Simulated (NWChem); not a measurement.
**the pair AlH2SeF···CH2ClN, step by step**

Wanted: the energy (singlet CH4AlClFNSe, HF/cc-pVDZ), then a single-point energy (singlet AlH2SeF, HF/cc-pVDZ), then a single-point energy (singlet CH2ClN, HF/cc-pVDZ), then a single-point energy (singlet AlH2SeF, HF/cc-pVDZ), then the energy (singlet CH2ClN, HF/cc-pVDZ) of CH4AlClFNSe and its partners. 

The results are computed with NWChem 7.3.0.

## 1. The system as given

The species is CH4AlClFNSe (10 atoms), meant as a singlet with charge 0. The two molecules were placed rigidly side by side, at 1.1 times their contact distance; the pair isn't optimised.

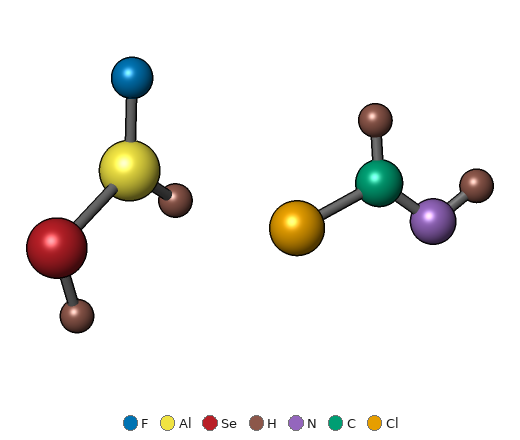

Viewed from a chosen angle; fluorine blue, aluminium yellow, selenium red, hydrogen brown, nitrogen purple, carbon teal, chlorine amber.

## 2. The energy at HF/cc-pVDZ (run 1)

work.nw

```
start work
title "CH4AlClFNSe"
memory 2200 mb
charge 0

geometry units au noautosym nocenter noautoz
  F  -2.20069946 -1.19596987  3.27372374
  Al -0.64375410 -0.86092143  0.60070614
  Se  1.17113887  3.03588281 -0.06580026
  H  -0.47896998 -3.13671860 -1.29601197
  H   2.15228467  2.15772708 -2.51261765
  N  -9.19557740 -1.06399140 -5.26649663
  C  -8.64572379 -0.07201746 -3.20008112
  Cl -6.37784457  2.27279251 -3.00940775
  H  -10.56048878 -2.40114271 -5.02927931
  H  -9.43753793 -0.48726588 -1.34270710
end

basis spherical bse
  F library cc-pVDZ
  Al library cc-pVDZ
  Se library cc-pVDZ
  H library cc-pVDZ
  N library cc-pVDZ
  C library cc-pVDZ
  Cl library cc-pVDZ
end

scf
  thresh 1e-08
  maxiter 80
  print low
end

task scf energy
```

Started as:

```bash
$ nwchem work.nw > work.out
```

What it wrote:

```text
[...]
  functions       =   125
[...]
  wavefunction    = RHF
[...]
         Total SCF energy =  -3295.418600218773
      One-electron energy =  -5596.124141121963
      Two-electron energy =   1792.868412445918
 Nuclear repulsion energy =    507.837128457271
        Time for solution =    374.3s
 Task  times  cpu:      385.2s     wall:      385.2s
[...]
```

Wall time 6.4 min (1 thread of Intel Xeon Platinum 8259CL at 2.50GHz (Skylake/Cascade Lake), shared host); peak memory 0.097 GiB.

## 3. AlH2SeF: a single-point energy at HF/cc-pVDZ (run 2)

struct.nw

```
start struct
memory 2200 mb
geometry units atomic noautosym nocenter noautoz
  F  -2.20069946 -1.19596987  3.27372374
  Al -0.64375410 -0.86092143  0.60070614
  Se  1.17113887  3.03588281 -0.06580026
  H  -0.47896998 -3.13671860 -1.29601197
  H   2.15228467  2.15772708 -2.51261765
end
basis spherical bse
  * library cc-pVDZ
end
scf
  thresh 1e-08
  maxiter 80
  noprint "final vectors analysis"
end
task scf energy
```

Started as:

```bash
$ nwchem struct.nw > struct.out
```

What it wrote:

```text
Northwest Computational Chemistry Package (NWChem) 7.3.0
             --------------------------------------------------------

           Job information
           ---------------

    nwchem branch   = 7.3.0
    use scalapack   = T
    input           = struct.nw
    prefix          = struct.
    data base       = ./struct.db
    status          = startup
    nproc           =        1

           Memory information
           ------------------

    heap     =     72089600 doubles =      550.0 Mbytes
    stack    =     72089597 doubles =      550.0 Mbytes
    global   =    144179200 doubles =     1100.0 Mbytes (distinct from heap & stack)
    total    =    288358397 doubles =     2200.0 Mbytes
    verify   = yes
    hardfail = no

           Directory information
           ---------------------

  0 permanent = .
  0 scratch   = .

                                NWChem Input Module
                                -------------------

                             Geometry "geometry" -> ""
                             -------------------------

[... 20 lines left out ...]
            Nuclear Dipole moment (a.u.)
[... 84 lines left out ...]
 Forming initial guess at       0.3s

      Superposition of Atomic Density Guess
      -------------------------------------

 Sum of atomic energies:       -2742.03634818

      Non-variational initial energy
      ------------------------------

 Total energy =   -2742.409674
 1-e energy   =   -4247.196122
 2-e energy   =    1290.083001
 HOMO         =      -0.313294
 LUMO         =       0.020498

 Starting SCF solution at       7.4s

 ----------------------------------------------
         Quadratically convergent ROHF

 Convergence threshold     :          1.000E-08
 Maximum no. of iterations :           80
 Final Fock-matrix accuracy:          1.000E-10
 ----------------------------------------------

              iter       energy          gnorm     gmax       time
             ----- ------------------- --------- --------- --------
                 1    -2742.3860021182  9.68D-01  3.30D-01     15.0
                 2    -2742.4430882801  2.48D-01  7.76D-02     32.8
                 3    -2742.4496036321  1.55D-02  3.74D-03     56.9
                 4    -2742.4496410838  9.12D-05  3.26D-05     92.1
```

Wall time 2 min (1 thread of Intel Xeon Platinum 8259CL at 2.50GHz (Skylake/Cascade Lake), shared host).

Time ran out before the run finished.

## 4. CH2ClN: a single-point energy at HF/cc-pVDZ (run 3)

test.nw

```
start test
title "CH2ClN"
memory 2200 mb

geometry noautosym nocenter noautoz
   N       -4.866090      -0.563040      -2.786910
   C       -4.575120      -0.038110      -1.693410
   Cl      -3.375010       1.202710      -1.592510
   H       -5.588370      -1.270630      -2.661380
   H       -4.994130      -0.257850      -0.710530
end

basis spherical bse
   * library cc-pVDZ
end

scf
   thresh 1e-08
   maxiter 80
   noprint "final vectors analysis"
end

task scf energy
```

Started as:

```bash
$ nwchem test.nw > test.out
```

What it wrote:

```text
[...]
  functions       =    56
[...]
  wavefunction    = RHF
[...]
         Total SCF energy =   -552.966976300286
      One-electron energy =   -939.965641043368
      Two-electron energy =    297.113868237601
 Nuclear repulsion energy =     89.884796505480
        Time for solution =     21.8s
[...]
```

Run time: 24 s. Hardware: 1 thread of Intel Xeon Platinum 8259CL at 2.50GHz (Skylake/Cascade Lake), shared host; peak memory 0.098 GiB.

## 5. AlH2SeF among ghost functions: the energy at HF/cc-pVDZ (with ghost functions) (run 4)

alfh2se.nw

```
start alfh2se
title "AlFH2Se"
memory 2200 mb

geometry noautosym nocenter noautoz
 F    -1.164560   -0.632880    1.732380
 Al   -0.340660   -0.455580    0.317880
 Se    0.619740    1.606520   -0.034820
 H    -0.253460   -1.659880   -0.685820
 H     1.138940    1.141820   -1.329620
 bqN     -4.866090    -0.563040    -2.786910
 bqC     -4.575120    -0.038110    -1.693410
 bqCl    -3.375010     1.202710    -1.592510
 bqH     -5.588370    -1.270630    -2.661380
 bqH     -4.994130    -0.257850    -0.710530
end

basis "ao basis" spherical bse
 F library cc-pVDZ
 Al library cc-pVDZ
 Se library cc-pVDZ
 H library cc-pVDZ
 bqN library N cc-pVDZ
 bqC library C cc-pVDZ
 bqCl library Cl cc-pVDZ
 bqH library H cc-pVDZ
end

scf
 thresh 1e-08
 maxiter 80
 print low
end

task scf energy
```

Started as:

```bash
$ nwchem alfh2se.nw > alfh2se.out
```

What it wrote:

```text
[...]
  functions       =   125
[...]
  wavefunction    = RHF
[...]
         Total SCF energy =  -2742.449900883200
      One-electron energy =  -4249.664567645543
      Two-electron energy =   1292.511204255607
 Nuclear repulsion energy =    214.703462506736
        Time for solution =    323.5s
 Task  times  cpu:      333.7s     wall:      333.7s
[...]
```

Run time: 5.6 min. Hardware: 1 thread of Intel Xeon Platinum 8259CL at 2.50GHz (Skylake/Cascade Lake), shared host; peak memory 0.098 GiB.

## 6. CH2ClN among ghost functions: a single-point energy at HF/cc-pVDZ (with ghost functions) (run 5)

ch2cln.nw

```
start ch2cln
memory stack 880 mb heap 220 mb global 1100 mb

geometry units angstroms noautosym nocenter noautoz
  N       -4.866090      -0.563040      -2.786910
  C       -4.575120      -0.038110      -1.693410
  Cl      -3.375010       1.202710      -1.592510
  H       -5.588370      -1.270630      -2.661380
  H       -4.994130      -0.257850      -0.710530
  bqF     -1.164560    -0.632880     1.732380
  bqAl    -0.340660    -0.455580     0.317880
  bqSe     0.619740     1.606520    -0.034820
  bqH     -0.253460    -1.659880    -0.685820
  bqH      1.138940     1.141820    -1.329620
end

basis spherical bse
  N library cc-pVDZ
  C library cc-pVDZ
  Cl library cc-pVDZ
  H library cc-pVDZ
  bqF library F cc-pVDZ
  bqAl library Al cc-pVDZ
  bqSe library Se cc-pVDZ
  bqH library H cc-pVDZ
end

scf
  thresh 1e-08
  maxiter 80
  print low
end

task scf
```

Started as:

```bash
$ nwchem ch2cln.nw > ch2cln.out
```

What it wrote:

```text
[...]
  functions       =   125
[...]
  wavefunction    = RHF
[...]
         Total SCF energy =   -552.967483693162
      One-electron energy =   -939.937859480451
      Two-electron energy =    297.085579281809
 Nuclear repulsion energy =     89.884796505480
        Time for solution =    280.0s
 Task  times  cpu:      283.6s     wall:      283.6s
[...]
```

Run time: 4.7 min. Hardware: 1 thread of Intel Xeon Platinum 8259CL at 2.50GHz (Skylake/Cascade Lake), shared host; peak memory 0.098 GiB.

## 7. Results

| quantity | value |
| --- | --- |
| run 1, HF/cc-pVDZ: total energy | -3295.41860 Eh |
| CH2ClN: total energy | -552.96698 Eh |
| CH2ClN: dipole moment | 2.85 D |
| AlH2SeF among ghost functions: total energy | -2742.44990 Eh |
| CH2ClN among ghost functions: total energy | -552.96748 Eh |
| AlH2SeF | no result (timeout) |
| interaction energy of the rigid parts AlH2SeF and CH2ClN (parts in the whole basis, counterpoise; closest atoms 3.95 Å apart) | -0.033 eV |

In words: The interaction energy of the rigid parts AlH2SeF and CH2ClN (parts in the whole basis, counterpoise; closest atoms 3.95 Å apart) is −0.03 eV (−0.8 kcal/mol): the parts attract. 1 of the 5 runs did not end normally.
